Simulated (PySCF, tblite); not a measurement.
# C₄H₁₁AlN₂Si: geometry, infrared bands and NMR shifts

Aim: predict the infrared bands and NMR shifts of C₄H₁₁AlN₂Si (`CC/N=[CH]\[AlH2-][N+]#C[SiH3]`).

Programs: tblite 0.8.0 and PySCF 2.14.0, with density-fitted response routines of our own. Each step states its level of theory. These are calculated values for one molecule in the gas phase, unless marked as measured. Atoms are numbered from 0 throughout.

## (1) The molecule as given

19 atoms, charge 0, multiplicity 1; geometry from: force field or distance geometry start.

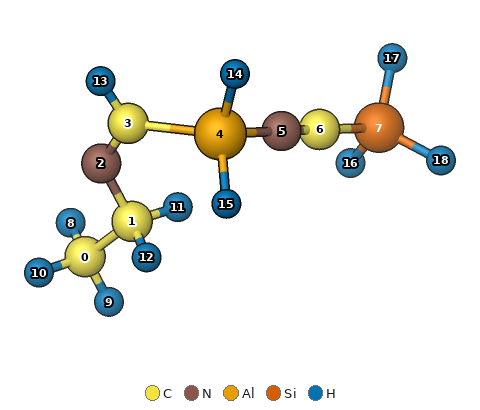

As it starts; carbon yellow, nitrogen brown, aluminium amber, silicon orange, hydrogen blue, atoms numbered; sticks join atoms by distance.

## (2) Relaxing the molecule with GFN2-xTB

The job: settings as JSON, then the geometry in Å.

```
{"job": {"kind": "relax", "xc": "GFN2-xTB", "basis": "xTB"}, "charge": 0, "multiplicity": 1}
C     -2.943700    -1.005300     0.203800
C     -1.767600    -0.053100     0.274700
N     -1.860300     0.943800    -0.747300
C     -1.018100     1.907000    -0.939000
Al     0.621600     2.208600     0.167600
N      1.724900     0.711300     0.048700
C      2.409000    -0.219300    -0.020400
Si     3.475500    -1.686000    -0.119200
H     -2.968800    -1.510000    -0.783800
H     -2.874600    -1.775300     1.003200
H     -3.901500    -0.440200     0.346900
H     -0.831400    -0.646400     0.150400
H     -1.758000     0.429200     1.294900
H     -1.181600     2.603700    -1.739400
H      1.396400     3.497500    -0.395500
H      0.205000     2.455200     1.694800
H      2.632100    -2.895400    -0.128000
H      4.259000    -1.638800    -1.361700
H      4.372100    -1.723500     1.042000
```

Command:

```sh
OMP_NUM_THREADS=1 python probes_run.py task.json out
```

One launch serves the whole session: the jobs run in the order shown.

Output:

```text
step      E/eV     max force
  0    -618.51933    3.179
  1    -618.70461    2.596
  2    -618.82123    0.872
  3    -618.87455    0.977
  4    -618.88361    1.824
  5    -618.91437    0.318
  6    -618.92626    0.396
  7    -618.93722    0.436
  8    -618.94251    0.214
  9    -618.94664    0.161
 10    -618.94999    0.189
 11    -618.95297    0.181
 12    -618.95598    0.134
 13    -618.95910    0.201
 14    -618.96195    0.196
 15    -618.96425    0.129
 16    -618.96579    0.093
 17    -618.96680    0.072
 18    -618.96767    0.097
 19    -618.96852    0.092
 20    -618.96935    0.094
 21    -618.97011    0.068
 22    -618.97079    0.082
 23    -618.97146    0.074
 24    -618.97215    0.067
 25    -618.97274    0.066
 26    -618.97318    0.041
 27    -618.97353    0.042
 28    -618.97388    0.046
 29    -618.97423    0.064
 30    -618.97460    0.062
 31    -618.97497    0.041
 32    -618.97533    0.053
 33    -618.97564    0.045
 34    -618.97587    0.040
 35    -618.97604    0.034
 36    -618.97624    0.036
 37    -618.97649    0.037
 38    -618.97680    0.045
 39    -618.97712    0.038
 40    -618.97743    0.046
 41    -618.97774    0.045
 42    -618.97807    0.040
 43    -618.97843    0.049
 44    -618.97889    0.052
 45    -618.97954    0.081
 46    -618.98056    0.105
 47    -618.98197    0.103
 48    -618.98324    0.086
 49    -618.98397    0.065
 50    -618.98451    0.046
 51    -618.98496    0.047
 52    -618.98540    0.060
 53    -618.98594    0.054
 54    -618.98658    0.053
 55    -618.98724    0.058
 56    -618.98793    0.053
 57    -618.98864    0.070
 58    -618.98924    0.065
 59    -618.98991    0.054
 60    -618.99054    0.058
 61    -618.99109    0.055
 62    -618.99158    0.061
 63    -618.99233    0.061
 64    -618.99309    0.058
 65    -618.99367    0.054
 66    -618.99404    0.045
 67    -618.99443    0.049
 68    -618.99501    0.058
 69    -618.99575    0.066
 70    -618.99638    0.068
 71    -618.99686    0.089
 72    -618.99726    0.063
 73    -618.99774    0.042
 74    -618.99804    0.043
 75    -618.99835    0.041
 76    -618.99872    0.044
 77    -618.99930    0.060
 78    -619.00011    0.085
 79    -619.00098    0.072
 80    -619.00162    0.045
 81    -619.00199    0.045
 82    -619.00227    0.059
 83    -619.00256    0.068
 84    -619.00286    0.067
 85    -619.00326    0.064
 86    -619.00378    0.047
 87    -619.00425    0.058
 88    -619.00455    0.058
 89    -619.00503    0.052
 90    -619.00558    0.086
 91    -619.00626    0.088
 92    -619.00686    0.079
 93    -619.00731    0.071
 94    -619.00775    0.065
 95    -619.00823    0.063
 96    -619.00912    0.101
 97    -619.00993    0.091
 98    -619.01151    0.083
 99    -619.01312    0.092
100    -619.00817    0.381
101    -619.01524    0.085
102    -619.01637    0.084
103    -619.01396    0.457
104    -619.02010    0.096
105    -619.02153    0.103
106    -619.02002    0.465
107    -619.02515    0.090
108    -619.02666    0.103
109    -619.02795    0.351
110    -619.03277    0.087
111    -619.03478    0.085
112    -619.03650    0.242
113    -619.04044    0.118
114    -619.04205    0.112
115    -619.04392    0.274
116    -619.04795    0.138
117    -619.04971    0.109
118    -619.05344    0.097
119    -619.05435    0.106
120    -619.05581    0.115
121    -619.05739    0.109
122    -619.05989    0.111
123    -619.06421    0.149
124    -619.06850    0.179
125    -619.07235    0.133
126    -619.07381    0.162
127    -619.07672    0.187
128    -619.07887    0.138
129    -619.08208    0.097
130    -619.08427    0.140
131    -619.08607    0.104
132    -619.08904    0.095
133    -619.09172    0.133
134    -619.09387    0.139
135    -619.09612    0.107
136    -619.09822    0.103
137    -619.10033    0.103
138    -619.10247    0.127
139    -619.10395    0.118
140    -619.10581    0.112
141    -619.10702    0.063
142    -619.10852    0.068
143    -619.10916    0.073
144    -619.11034    0.054
145    -619.11105    0.052
146    -619.11177    0.050
147    -619.11241    0.051
148    -619.11288    0.055
149    -619.11318    0.061
150    -619.11345    0.053
151    -619.11379    0.042
152    -619.11421    0.049
153    -619.11456    0.050
154    -619.11485    0.036
155    -619.11509    0.029
156    -619.11530    0.036
157    -619.11552    0.043
158    -619.11580    0.042
159    -619.11616    0.042
160    -619.11653    0.040
161    -619.11687    0.041
162    -619.11721    0.044
163    -619.11762    0.046
164    -619.11811    0.040
165    -619.11865    0.042
166    -619.11921    0.048
167    -619.11978    0.058
168    -619.12035    0.064
169    -619.12084    0.060
170    -619.12125    0.054
171    -619.12159    0.047
172    -619.12187    0.029
173    -619.12201    0.025
174    -619.12213    0.023
175    -619.12220    0.019
176    -619.12228    0.019
177    -619.12237    0.019
178    -619.12244    0.022
179    -619.12251    0.022
180    -619.12260    0.020
181    -619.12270    0.023
182    -619.12282    0.018
183    -619.12294    0.021
184    -619.12305    0.022
185    -619.12316    0.024
186    -619.12330    0.031
187    -619.12347    0.034
188    -619.12368    0.035
189    -619.12389    0.031
190    -619.12408    0.029
191    -619.12421    0.018
192    -619.12429    0.016
193    -619.12433    0.024
194    -619.12436    0.013
195    -619.12439    0.012
196    -619.12443    0.018
197    -619.12448    0.021
198    -619.12455    0.021
199    -619.12461    0.018
200    -619.12466    0.013
201    -619.12471    0.018
202    -619.12478    0.023
203    -619.12489    0.027
204    -619.12503    0.035
205    -619.12521    0.042
206    -619.12544    0.044
207    -619.12579    0.048
208    -619.12635    0.064
209    -619.12725    0.089
210    -619.12856    0.113
211    -619.13020    0.128
212    -619.13188    0.098
213    -619.13296    0.236
214    -619.13296    0.105
215    -619.13384    0.205
216    -619.13403    0.134
217    -619.13510    0.114
218    -619.13546    0.164
219    -619.13596    0.070
220    -619.13676    0.061
221    -619.13718    0.095
222    -619.13778    0.058
223    -619.13837    0.037
224    -619.13869    0.056
225    -619.13887    0.046
226    -619.13904    0.027
227    -619.13919    0.028
228    -619.13933    0.030
229    -619.13945    0.031
230    -619.13956    0.022
231    -619.13963    0.016
232    -619.13968    0.012
233    -619.13971    0.011
234    -619.13974    0.012
235    -619.13976    0.010
236    -619.13978    0.007
```

Relaxation path: (not every step is listed)

| step | energy from step 0 (eV) | largest force (eV/Å) |
| --- | --- | --- |
| 0 | 0.0000 | 3.1787 |
| 1 | -0.1853 | 2.5963 |
| 2 | -0.3019 | 0.8724 |
| 3 | -0.3552 | 0.9766 |
| 4 | -0.3643 | 1.8236 |
| 5 | -0.3950 | 0.3182 |
| 6 | -0.4069 | 0.3955 |
| 7 | -0.4179 | 0.4360 |
| 8 | -0.4232 | 0.2144 |
| 30 | -0.4553 | 0.0622 |
| 52 | -0.4661 | 0.0598 |
| 74 | -0.4787 | 0.0433 |
| 96 | -0.4898 | 0.1008 |
| 118 | -0.5341 | 0.0968 |
| 140 | -0.5865 | 0.1123 |
| 162 | -0.5979 | 0.0441 |
| 184 | -0.6037 | 0.0224 |
| 206 | -0.6061 | 0.0441 |
| 228 | -0.6200 | 0.0300 |
| 231 | -0.6203 | 0.0162 |
| 232 | -0.6204 | 0.0117 |
| 233 | -0.6204 | 0.0107 |
| 234 | -0.6204 | 0.0122 |
| 235 | -0.6204 | 0.0100 |
| 236 | -0.6205 | 0.0071 |

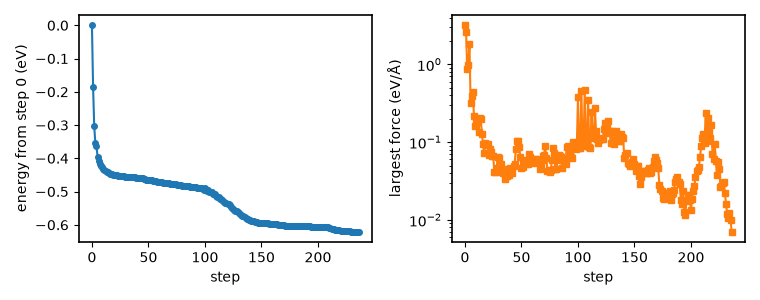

Energy and largest force along the relaxation.

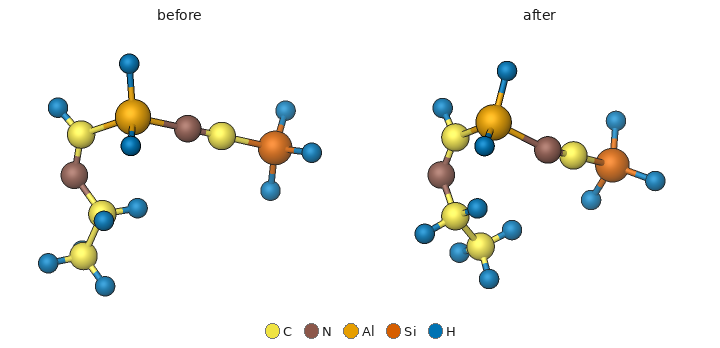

Before and after, at one scale.

Distances of close pairs at the start and the end, largest changes first:

| bond | before (Å) | after (Å) | change (Å) |
| --- | --- | --- | --- |
| Al4–N5 | 1.864 | 1.936 | +0.073 |
| C6–Si7 | 1.816 | 1.869 | +0.053 |
| C3–Al4 | 2.001 | 2.048 | +0.047 |
| Al4–H15 | 1.602 | 1.556 | -0.046 |
| Al4–H14 | 1.606 | 1.561 | -0.045 |
| C0–H10 | 1.121 | 1.087 | -0.034 |
| C1–H12 | 1.129 | 1.095 | -0.034 |
| N2–C3 | 1.294 | 1.264 | -0.030 |

The final coordinates are the input of the step that follows.

## (3) Harmonic vibrations with GFN2-xTB

The job: settings as JSON, then the geometry in Å.

```
{"job": {"kind": "ir", "xc": "GFN2-xTB", "basis": "xTB"}, "charge": 0, "multiplicity": 1}
C     -1.880714    -1.220177     0.233325
C     -1.953793     0.295623     0.384928
N     -1.692739     0.934349    -0.866367
C     -0.717885     1.733491    -0.952787
Al     0.578100     2.443594     0.464657
N      1.425382     0.716375     0.685668
C      1.908368    -0.246689     0.260593
Si     2.612811    -1.815296    -0.472408
H     -0.869222    -1.519379    -0.036284
H     -2.155143    -1.705434     1.166397
H     -2.559888    -1.545948    -0.550494
H     -1.225465     0.642562     1.148541
H     -2.963811     0.579432     0.697422
H     -0.605715     2.155197    -1.965279
H      1.722687     3.269189    -0.202714
H      0.073968     2.892343     1.866686
H      1.477829    -2.678497    -0.791641
H      3.355883    -1.375435    -1.647132
H      3.459544    -2.392411     0.569427
```

Output:

```text
mode    cm-1     km/mol
  1     -50.1      0.16
  2      29.4      1.41
  3      45.6      1.06
  4      60.3      0.16
  5      78.5      1.08
  6     109.7      0.57
  7     127.0      3.23
  8     193.6      1.60
  9     206.2      0.99
 10     230.1      2.44
 11     251.2      6.46
 12     286.8      5.00
 13     333.7     20.16
 14     379.4     17.52
 15     430.8     63.08
 16     467.7     10.61
 17     518.5     52.50
 18     540.6     68.62
 19     572.9    156.08
 20     606.6     60.07
 21     651.5     21.77
 22     739.1    130.34
 23     754.5    534.67
 24     764.5    507.99
 25     773.8    238.19
 26     808.2    146.69
 27     840.7      5.49
 28     908.0     23.75
 29    1078.1      2.78
 30    1096.2     19.52
 31    1123.2      9.05
 32    1230.3     21.86
 33    1262.5    193.34
 34    1312.9     10.52
 35    1394.7      2.22
 36    1437.5      3.96
 37    1485.5      2.93
 38    1498.1      1.84
 39    1677.2    332.41
 40    1710.3    380.65
 41    1728.0    365.29
 42    2194.9    663.65
 43    2293.1    288.18
 44    2301.3    147.04
 45    2328.9    199.31
 46    2729.1     66.40
 47    2807.3    107.54
 48    2938.6     28.53
 49    3019.9     36.67
 50    3039.0     29.61
 51    3044.3     19.33
```

The strongest bands and the atoms that carry them (share of the mass-weighted mode):

| cm⁻¹ | km/mol | atoms |
| --- | --- | --- |
| 754 | 534.7 | H17 30 %, H16 30 %, H18 26 % |
| 764 | 508.0 | H18 38 %, H16 37 % |
| 774 | 238.2 | H15 28 %, H14 24 %, H13 14 % |
| 1677 | 332.4 | C3 49 %, N2 48 % |
| 1710 | 380.6 | H14 95 % |
| 1728 | 365.3 | H15 95 % |
| 2195 | 663.6 | C6 57 %, N5 41 % |
| 2293 | 288.2 | H16 62 %, H18 34 % |

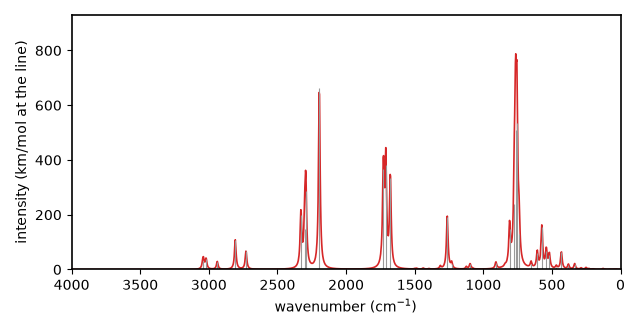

The infrared spectrum from these modes, unscaled. Lines are broadened to a width of 14 cm⁻¹ (Lorentzian).

## (4) NMR shieldings: PBE0/pcSseg-1

The job, as its differences from that of step 3:

```diff
@@ -1,2 +1,2 @@
-{"job": {"kind": "ir", "xc": "GFN2-xTB", "basis": "xTB"}, "charge": 0, "multiplicity": 1}
+{"job": {"kind": "nmr", "xc": "PBE0", "basis": "pcSseg-1"}, "charge": 0, "multiplicity": 1}
 C     -1.880714    -1.220177     0.233325
```

With the program's defaults for keys left out, this is: GIAO PBE0/pcSseg-1 NMR shielding, non-relativistic, gas phase.

Output:

```text
coarse grid: 16536 points
cycle   1  E = -799.6897104687  dE =  5.445e-01  |g| = 4.756e-01  |ddm| = 3.811e+00
cycle   2  E = -799.5256958425  dE =  1.640e-01  |g| = 9.469e-01  |ddm| = 1.416e+00
cycle   3  E = -799.7538915170  dE = -2.282e-01  |g| = 1.451e-01  |ddm| = 1.001e+00
cycle   4  E = -799.7580474281  dE = -4.156e-03  |g| = 5.391e-02  |ddm| = 1.165e-01
cycle   5  E = -799.7586415205  dE = -5.941e-04  |g| = 1.944e-02  |ddm| = 5.236e-02
cycle   6  E = -799.7587252128  dE = -8.369e-05  |g| = 7.962e-03  |ddm| = 2.200e-02
cycle   7  E = -799.7587378559  dE = -1.264e-05  |g| = 2.367e-03  |ddm| = 6.177e-03
cycle   8  E = -799.7587391453  dE = -1.289e-06  |g| = 4.995e-04  |ddm| = 2.086e-03
final grid: 149728 points
cycle   9  E = -799.8024500990  dE = -2.868e-05  |g| = 7.172e-03  |ddm| = 2.534e-02
cycle  10  E = -799.8024413291  dE =  8.770e-06  |g| = 9.383e-03  |ddm| = 1.415e-02
cycle  11  E = -799.8024623289  dE = -2.100e-05  |g| = 2.185e-03  |ddm| = 8.427e-03
cycle  12  E = -799.8024633929  dE = -1.064e-06  |g| = 2.946e-04  |ddm| = 1.479e-03
cycle  13  E = -799.8024634033  dE = -1.041e-08  |g| = 1.882e-04  |ddm| = 2.667e-04
cycle  14  E = -799.8024634104  dE = -7.045e-09  |g| = 5.629e-05  |ddm| = 1.278e-04
cycle  15  E = -799.8024634110  dE = -6.762e-10  |g| = 1.148e-05  |ddm| = 4.303e-05
converged SCF energy = -799.8024634110

GIAO shielding tensors (ppm)
atom      isotropic    diamagn.    paramagn.     s11        s22        s33       span
  0 C      166.778     250.921     -84.143    154.796    163.783    181.756     26.960
  1 C      120.562     252.551    -131.989     93.998    110.584    157.105     63.108
  2 N     -193.189     330.306    -523.495   -625.650   -185.322    231.404    857.054
  3 C      -14.933     257.007    -271.940   -143.177    -12.177    110.556    253.733
  4 Al     455.429     797.095    -341.666    426.787    433.087    506.412     79.625
  5 N      -30.801     335.875    -366.676   -212.487   -197.217    317.303    529.790
  6 C       37.406     269.148    -231.742    -61.752    -51.215    225.185    286.937
  7 Si     442.963     879.893    -436.930    435.430    442.495    450.963     15.533
  8 H       31.175      36.272      -5.096     26.383     29.995     37.147     10.764
  9 H       30.411      31.456      -1.045     27.302     27.605     36.325      9.023
 10 H       29.630      30.974      -1.344     26.333     27.364     35.194      8.861
 11 H       28.004      35.242      -7.238     25.530     27.264     31.218      5.687
 12 H       27.317      30.907      -3.590     24.756     25.944     31.252      6.496
 13 H       22.429      31.117      -8.688     19.030     22.532     25.725      6.695
 14 H       27.600      29.775      -2.175     24.602     26.566     31.633      7.031
 15 H       27.664      29.889      -2.225     24.843     26.414     31.735      6.892
 16 H       27.233      29.493      -2.260     23.297     26.970     31.430      8.133
 17 H       27.287      27.874      -0.587     23.888     25.780     32.194      8.306
 18 H       27.355      27.020       0.335     23.993     25.505     32.568      8.575
```

It took 58 s on 1 thread of Arm Neoverse V1, shared host; peak memory 0.93 GiB.

The references, computed at this level on geometries of the same kind, shield at (ppm): 1H TMS 31.72, 13C TMS 186.9, 29Si TMS 349.2, 15N NH3 267.7, 27Al AlH4- 490.0. Their shielding less the atom's gives the shift. The references are single molecules in the gas phase, so shifts against H2O, NH3, PH3, H3PO4 or CFCl3 are not on the usual liquid scales and can be off by tens of ppm. Shifts against hydride references such as AlH4− lie on their own scale. Atoms listed in one row are averaged.

| atoms | environment | σ (ppm) | δ (ppm) |
| --- | --- | --- | --- |
| C3 | C=N carbon | -14.9 | 201.9 |
| C6 | nitrilium-type carbon | 37.4 | 149.5 |
| C1 | sp3 CH2 bonded to N | 120.6 | 66.4 |
| C0 | methyl carbon | 166.8 | 20.1 |
| H13 | hydrogen on a C=N carbon | 22.43 | 9.29 |
| H16, H17, H18 | hydrogen on a silicon bonded to C | 27.29 | 4.43 |
| H14, H15 | hydrogen on an aluminium bonded to C, N | 27.63 | 4.08 |
| H11, H12 | hydrogen on an sp3 CH2 bonded to N | 27.66 | 4.06 |
| H8, H9, H10 | hydrogen on a methyl carbon | 30.41 | 1.31 |
| N2 | imine nitrogen | -193.2 | 460.9 |
| N5 | donor nitrogen of a Lewis adduct | -30.8 | 298.5 |
| Al4 | aluminium bonded to C, N, 2 H | 455.4 | 34.5 |
| Si7 | silicon bonded to C, 3 H | 443.0 | -93.8 |

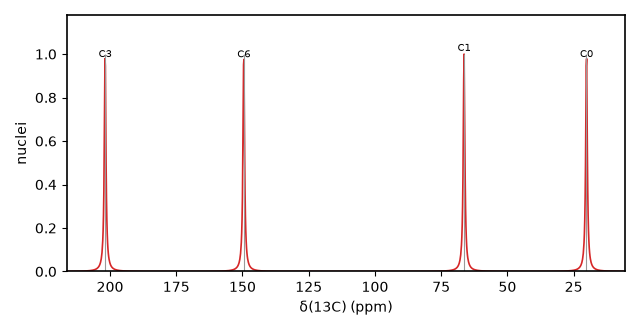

13C lines at the computed shifts, without couplings. Lines are broadened to a width of 0.73 ppm (Lorentzian).

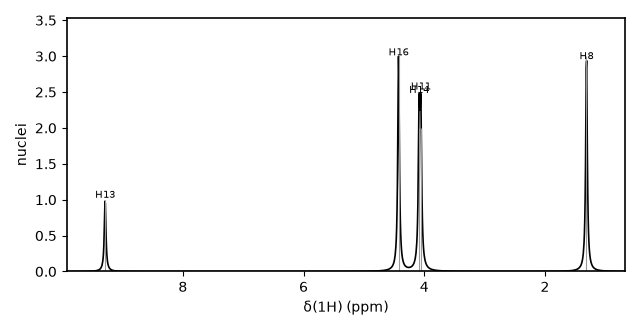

1H lines at the computed shifts, without couplings. Lines are broadened to a width of 0.03 ppm (Lorentzian).

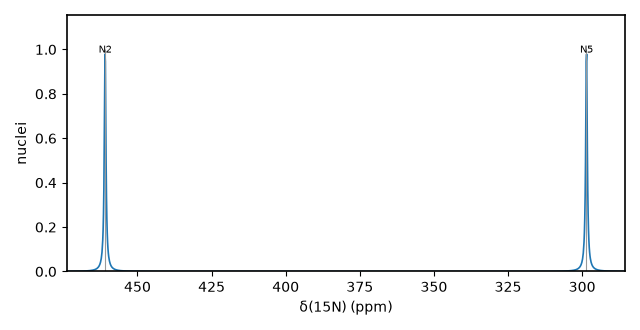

15N lines at the computed shifts, without couplings. Lines are broadened to a width of 0.65 ppm (Lorentzian).

The run also stored atomic charges by several schemes (e):

| atoms | Mulliken | IAO | Hirshfeld | ESP fit |
| --- | --- | --- | --- | --- |
| C0 | -0.28 | -0.41 | -0.12 | -0.37 |
| C1 | -0.08 | -0.13 | -0.03 | 0.32 |
| N2 | -0.37 | -0.25 | -0.16 | -0.54 |
| C3 | -0.28 | -0.30 | -0.12 | 0.05 |
| Al4 | 0.71 | 0.52 | 0.32 | 0.60 |
| N5 | -0.36 | -0.14 | -0.06 | -0.11 |
| C6 | 0.03 | -0.04 | 0.08 | 0.02 |
| Si7 | 0.59 | 0.64 | 0.42 | 0.51 |

ESP fit charges:

C0 -0.37; C1 0.32; N2 -0.54; C3 0.05; Al4 0.60; N5 -0.11; C6 0.02; Si7 0.51; H8 0.10; H9 0.08; H10 0.10; H11 -0.07; H12 0.04; H13 0.03; H14 -0.31; H15 -0.29; H16 -0.05; H17 -0.05; H18 -0.06

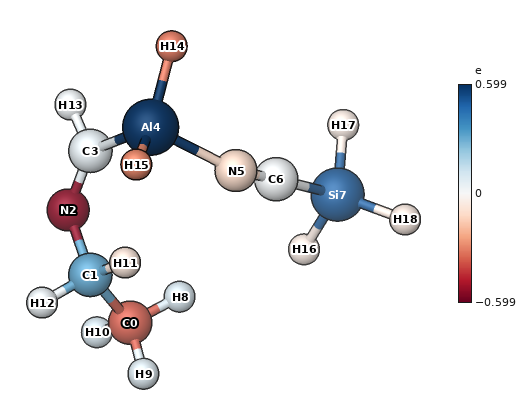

ESP fit charges, as colours on the atoms.

Mayer bond orders: C0–C1 1.05, C1–N2 0.97, N2–C3 1.92, C3–Al4 0.73, Al4–N5 0.40, N5–C6 2.65, C6–Si7 0.79.

## (5) Outcome

| quantity | value |
| --- | --- |
| strongest single infrared mode (GFN2-xTB) | 2195 cm⁻¹, 664 km/mol |
| zero-point energy (GFN2-xTB) | 80.7 kcal/mol |
| 13C shifts against TMS (PBE0/pcSseg-1) | 201.9, 149.5, 66.4, 20.1 ppm |
| 1H shifts against TMS (PBE0/pcSseg-1, means over atoms taken as alike) | 9.29, 4.43, 4.08, 4.06, 1.31 ppm |
| 15N shifts against NH3 (PBE0/pcSseg-1) | 460.9, 298.5 ppm |
| 27Al shifts against AlH4- (PBE0/pcSseg-1) | 34.5 ppm |
| 29Si shifts against TMS (PBE0/pcSseg-1) | -93.8 ppm |

In words: Over 236 steps the energy fell by 0.620 eV; of the close pairs, Al4–N5 changed most, 1.864 to 1.936 Å. The lowest mode is imaginary (50i cm⁻¹), so the xTB geometry is not a minimum. The strongest single mode, at 2195 cm⁻¹, moves mainly C6 and N5. Unscaled tight-binding wavenumbers are off by several per cent, some by more. Its intensities can rank the bands wrongly. At PBE0/pcSseg-1: The largest span, 857 ppm, is at N2, where the paramagnetic term is -523 ppm.
